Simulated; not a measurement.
# CoW3: a scan of the volume, part 4 of 4

The task, for CoW3: follow energy and moments against volume.

DFT PBE, scalar-relativistic, plane waves, PAW.

**9. V/V0 = 1.18, start: ferromagnetic**

input.yaml reads:

```yaml
crystal:
  lattice:
    - [0.0, 3.2825932281, 3.2825932281]
    - [3.2825932281, 0.0, 3.2825932281]
    - [3.2825932281, 3.2825932281, 0.0]
  atoms:
    - { symbol: W, position: [0.25, 0.25, 0.25] }
    - { symbol: W, position: [0.75, 0.75, 0.75] }
    - { symbol: W, position: [0.5, 0.5, 0.5] }
    - { symbol: Co, position: [0.0, 0.0, 0.0], spin: 2.0 }
basis:
  ecutwfc: 420
kpoints:
  mp_grid: { grid: [12, 12, 12] }
hamiltonian:
  xc: pbe
scf:
  occupations: { method: gaussian, width: 0.1 }
  lower_state_search: "off"
output:
  forces: true
  stress: true
  eigenvalues: true
  populations: true
magnetization:
  spin_polarized: true
```

Command:

```
> dft run input.yaml --threads 1 --pin off --max-ram 2560MiB --backend cpu --events-out ev --progress --plain --runs-dir out
```

Log:

```text
[... 48 lines left out ...]
SCF 1 converged in 18 iterations: F = -36278.475586 eV  dr2 = 2.50e-9
SCF converged after 18 iterations
Magnetization: 2.2763 μB (30.6382 up, 28.3618 down)
Absolute magnetization: 2.4382 μB (∫|ρ↑−ρ↓|, with the PAW one-centre terms)
Spin contamination: 0.1001 ħ² per cell (⟨S²⟩ above its minimum at these occupations)
Per-site moments (μB) at R_I (Å): [(0.24849285265084559, 1.1726587644029638), (0.24849285265084556, 1.1726587644029636), (-0.00024794708227719454, 1.1726587644029636), (1.7067462026937656, 1.1726587644029636)]
Free energy (F): -36278.475586 eV
Harris-Foulkes:  -36278.475586 eV  (|F-HF|=2.39e-9)
Internal energy: -36278.451164 eV  (E = F + TS)
E sigma→0 (E₀):  -36278.463375 eV
Entropy (-TS):   -0.024422 eV (-6.105 meV/atom)
Fermi energy:    17.465089 eV
--- Per-component energies (eV) ---
  E_band       = -718.449780
  E_kinetic    = 1775.051467
  E_local      = -5590.173642  (includes V_loc(G=0)·N_el)
  E_nonlocal   = 455.711083
  E_hartree    = 2203.893617
  E_xc         = -949.123097
  E_vxc        = -907.279843  (∫ρ·V_xc dr)
  E_paw        = -27200.135200  (= ΣΔE_a)
  E_vpaw       = -859.542647  (= ΣTr[D̂ρ^β])
  E_aug_tail   = -0.000097  (compensation charges beyond the density's cutoff)
  E_ewald      = -6973.675295
  E_smearing   = -0.024422  (= −TS)
  E_closure    = -0.000000  (closes the sum)
  Σ components = -36278.475586   (vs F -36278.475586, Δ=0.00e0)
--- Forces (eV/Å), atoms counted from 1 ---
  atom   1  W      0.00000000    -0.00000000    -0.00000000
  atom   2  W     -0.00000000    -0.00000000    -0.00000000
  atom   3  W      0.00000000    -0.00000000    -0.00000000
  atom   4  Co    -0.00000000     0.00000000    -0.00000000
  max |Σ_I F_I| component: 1.85e-17 eV/Å
--- Stress (GPa, compression-positive) ---
      -30.598904      -0.000000       0.000000
       -0.000000     -30.598904      -0.000000
        0.000000       0.000000     -30.598904
  P = ⅓ Tr σ = -30.5989 GPa (-305.989 kbar)
--- Band table (eV; the first three rows and the last of 144) ---
  k-point 0 ↑: bands = ["-78.8970", "-56.8979", "-56.8779", "-56.4173", "-42.1414", "-42.1414", "-42.1414", "-21.1189", "-21.1189", "-21.1189", "-21.1029", "-21.1029", "-21.1029", "-20.5154", "-20.5154", "-20.5154", "9.0192", "12.9633", "12.9633", "14.6386", "14.6386", "14.6386", "14.6987", "14.6987", "14.6987", "15.8093", "15.8093", "16.0049", "16.0049", "16.0049", "19.9608", "19.9608", "19.9608", "19.9929", "19.9929", "20.2152", "20.2152"]
  k-point 1 ↑: bands = ["-78.8969", "-56.8974", "-56.8781", "-56.4176", "-42.1414", "-42.1414", "-42.1414", "-21.1444", "-21.1299", "-21.1299", "-21.0935", "-21.0935", "-21.0741", "-20.5192", "-20.5137", "-20.5137", "9.1203", "13.0148", "13.0148", "14.4040", "14.5617", "14.5617", "14.7664", "14.7664", "14.7933", "15.8372", "15.8372", "15.9902", "15.9902", "16.0501", "19.5598", "19.7043", "19.7043", "19.9609", "19.9609", "20.3400", "20.3400"]
  k-point 2 ↑: bands = ["-78.8969", "-56.8960", "-56.8789", "-56.4184", "-42.1414", "-42.1414", "-42.1414", "-21.1662", "-21.1463", "-21.1463", "-21.0816", "-21.0816", "-21.0446", "-20.5281", "-20.5091", "-20.5091", "9.4169", "13.1644", "13.1644", "14.1215", "14.4857", "14.4857", "14.7007", "14.8192", "14.8192", "15.7721", "15.7721", "16.0891", "16.0891", "16.1354", "18.7143", "19.2595", "19.2595", "19.8894", "19.8894", "20.4054", "20.4054"]
  k-point 71 ↓: bands = ["-76.8750", "-56.7604", "-56.7604", "-56.4293", "-40.1656", "-40.1655", "-40.1655", "-21.1525", "-21.0178", "-21.0178", "-20.9700", "-20.8168", "-20.8155", "-20.5044", "-20.5044", "-20.4427", "12.9140", "12.9188", "12.9188", "13.2443", "15.5765", "15.6271", "15.6271", "15.6939", "15.6998", "15.8740", "15.8740", "16.3218", "17.5612", "17.6567", "17.6567", "18.3454", "19.2008", "19.6452", "19.7121", "19.9649", "19.9649"]
--- Löwdin populations: 4 sites ---
  site symbol       q [e]    m [muB]
     0      W     13.8601     0.3326
     1      W     13.8601     0.3326
     2      W     13.9854    -0.0257
     3     Co     16.5243     1.6638
  spilling = 0.013054 (of n_electrons = 59.000000)
```

It took 87 s on 1 thread of Intel Xeon at 2.50GHz (Skylake/Cascade Lake), shared host; peak memory 0.56 GiB.

Read-out: -9069.6158 eV/atom at zero smearing, pressure -30.60 GPa and no gap on the mesh. Site moments in spheres: W +0.25 (×2), Co +1.71 μB; cell moment 2.28 μB.

**10. What the volume changes**

The cell is scaled evenly at fixed fractional positions; V0 is the volume of the base cell. Start: ferromagnetic. The moments by site are integrated in spheres around the atoms, sized by the neighbour distance.

| V/V0 | energy above the lowest (meV/atom) | pressure (GPa) | cell moment (μB) | site moments (μB) |
| --- | --- | --- | --- | --- |
| 0.80 | 728 | 94.8 | 0.99 | W +0.09 (×2), Co +0.75 |
| 0.86 | 313 | 55.0 | 1.13 | W +0.09 (×2), Co +0.89 |
| 0.92 | 90.3 | 26.2 | 1.27 | W +0.10 (×2), Co +1.04 |
| 0.96 | 20.8 | 11.7 | 1.43 | W +0.11 (×2), Co +1.16 |
| 1.00 | 0.00 | 0.0 | 1.61 | W +0.14 (×2), Co +1.29 |
| 1.04 | 18.5 | -9.5 | 1.80 | W +0.17 (×2), Co +1.41 |
| 1.10 | 104 | -20.4 | 2.05 | W +0.21 (×2), Co +1.56 |
| 1.18 | 297 | -30.6 | 2.28 | W +0.25 (×2), Co +1.71 |

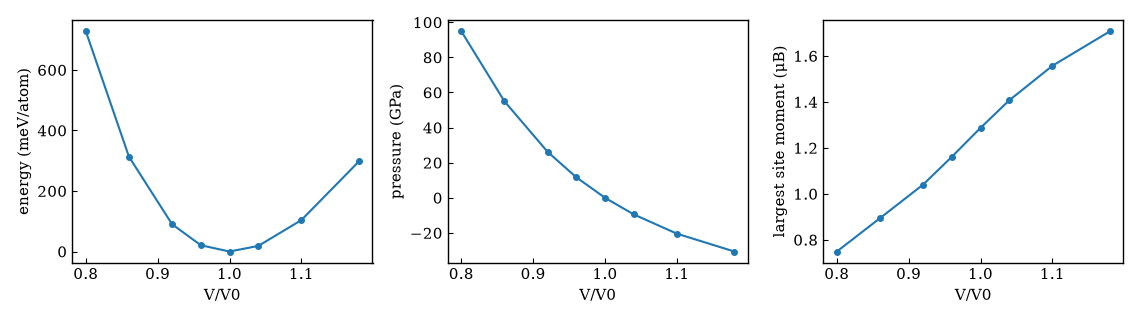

Energy above the lowest point and pressure, with the largest site moment against volume.

**11. Summary of results**

This closing draws on all 4 parts.

```
                           quantity        value
lowest point, start “ferromagnetic”  V/V0 = 1.00
```

**Reading.** For the start “ferromagnetic” the lowest point lies at V/V0 = 1.00. The pressure passes through zero near V/V0 = 1.000, about 14.99 Å³/atom. The largest site moment goes from 0.75 μB at the smallest volume to 1.71 μB at the largest, growing as the bands narrow. Spin-orbit coupling is left out for W.
